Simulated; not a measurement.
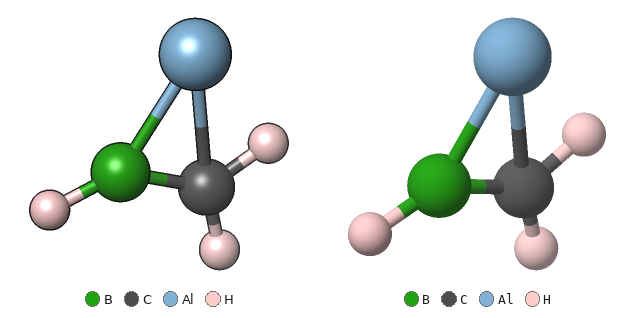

Source: calculation with the program.

The same structure drawn twice, from different directions.

The species is neutral and a spin doublet.

Count the atoms of each element.

Answer. CH₃AlB, 6 atoms: 1 carbon, 3 hydrogen, 1 aluminium and 1 boron.

What is the point group of this geometry?

Answer. Cs.

How many sets of symmetry-equivalent atoms are there?

Answer. 6: 1 B, 1 C, 1 Al, 1 H, 1 H, 1 H.

Cost: the PBE0-D4/def2-TZVP relaxation behind this (6 atoms in its input) took 19 s of wall time on 2 threads of Arm Neoverse V2. The host was shared, so the time is rough. The program was a development build.
